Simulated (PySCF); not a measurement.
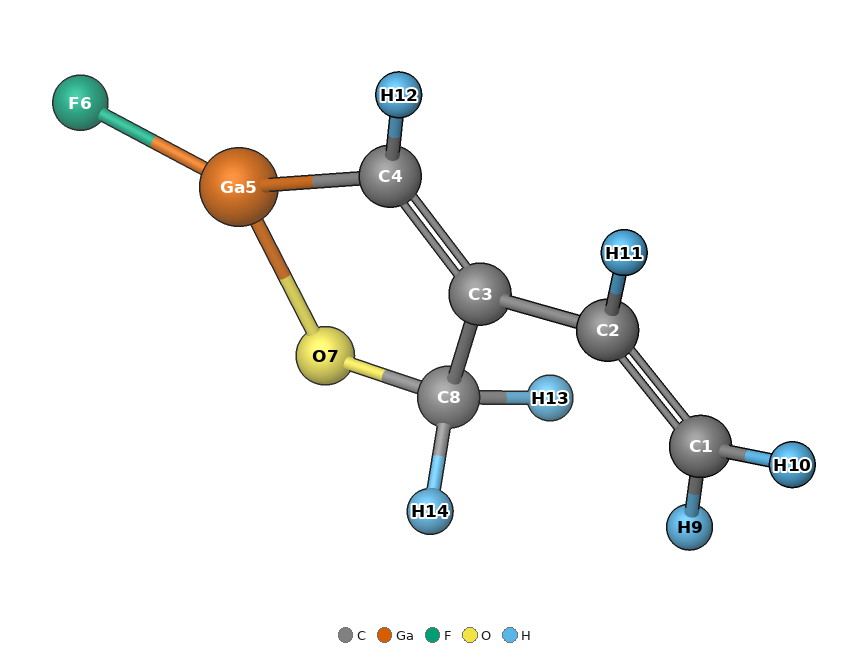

The computed structure is the end point of a GFN2-xTB optimisation. No frequency run is at hand to confirm it as a minimum. Method: B3LYP/pcJ-1 (pcSseg-1 on Ga) indirect spin-spin coupling, non-relativistic, gas phase (PySCF 2.14.0). Isotopes: 13C, 19F, 1H, 17O.

Give the spin–spin coupling constants of these pairs, with the number of bonds between them: C4/F6, F6/O7, C3/F6, F6/H12.

```csv
pair,bonds apart,J (Hz)
"C4, F6",2,10.3
"F6, O7",2,22.6
"C3, F6",3,6.0
"F6, H12",3,1.9
```

Density functionals are unreliable for couplings to fluorine, so those rows may be far off.

The geometry is semi-empirical. Around Ga such bond lengths and angles can be off by a tenth of an ångström or more and by several degrees, and values that hang on the shape move with them.

Run time: the PySCF run behind this (14 atoms in its input) needed 3.2 min on one thread of Arm Neoverse N1, with a peak memory of 1.2 GiB. The host was shared, so the time is rough.
